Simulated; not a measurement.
# A thicker film of ZnS (10-10) from four thinner ones

In a field along its normal an insulating film takes a dipole p. Written as a length, p/(ε₀AE), it should grow by 1 − 1/ε for each ångström added.

Set-up. Plane waves with PAW datasets (the program's set soft_2), PBEsol; wurtzite films relaxed at a bulk in-plane lattice constant near the measured one, then held in weak fields of both signs with a dipole correction (A is the cell's area, E the outer field).

```
    run  distance between the outer atoms (Å)  p/(ε₀AE) (Å)
3 units                                 7.850         8.272
4 units                                11.092        10.973
5 units                                14.339        13.674
6 units                                17.588        16.378
8 units                                24.087             ?
```

**Question.** What value belongs in the row marked “?”, and how far can the other rows tell?

A least-squares line through the 4 rows shown has slope 0.8324 and intercept 1.7384; no row lies more than 0.002 Å off it. That slope means ε = 1/(1 − 0.8324) = 5.97. At 24.087 it gives 0.8324 × 24.087 + 1.7384 = 21.788 Å, beyond the rows fitted. Rounding and scatter of the rows alone allow about ±0.004 Å there.

The run itself gives 21.783 Å: a miss of −0.005 Å, or 0.0 % of the value. The length is met to within 1 %, though ε is more sensitive than the length: the two thickest films give ε = 5.94.

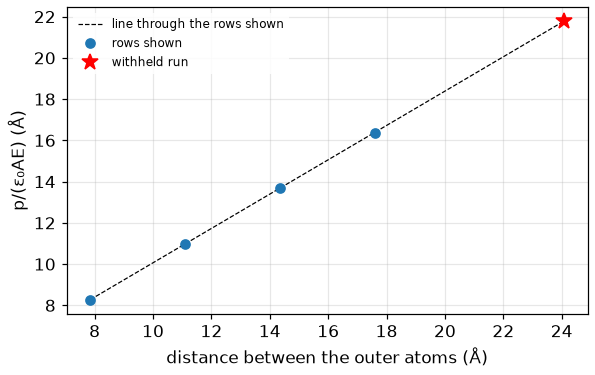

The fit and the withheld run.

Caveats: This is the electronic response alone. A unit is one step of the cut along the normal (a plane, a pair of planes or a cell), and the layers relax along it, away from their bulk spacing where the functional's lattice constant differs from the one held.

Measured cost of this study's runs, whether or not they are used above (PBEsol, ZnS, k-mesh 8×4×1, cutoff 420 eV), all on 8 threads of Arm Neoverse V2, shared host:

| run | atoms | runs | wall time |
| --- | --- | --- | --- |
| relaxation of atoms | 12 | 3 | 30 to 63 s each |
| SCF | 12 | 3 | 12 to 14 s each |
| relaxation of atoms | 16 | 1 | 99 s |
| SCF | 16 | 3 | 21 to 24 s each |
| relaxation of atoms | 20 | 3 | 74 s to 2.1 min each |
| SCF | 20 | 3 | 30 to 35 s each |
| relaxation of atoms | 24 | 3 | 1.7 to 3.1 min each |
| SCF | 24 | 3 | 42 to 49 s each |
| relaxation of atoms | 32 | 1 | 6.4 min |
| SCF and DOS | 32 | 1 | 85 s |
| SCF | 32 | 2 | 97 to 99 s each |

[Logs are printed without paths, hosts, clocks, repeated set-up lines and the standing remarks that a program may print on its own settings, such as how far it seeks lower states.]
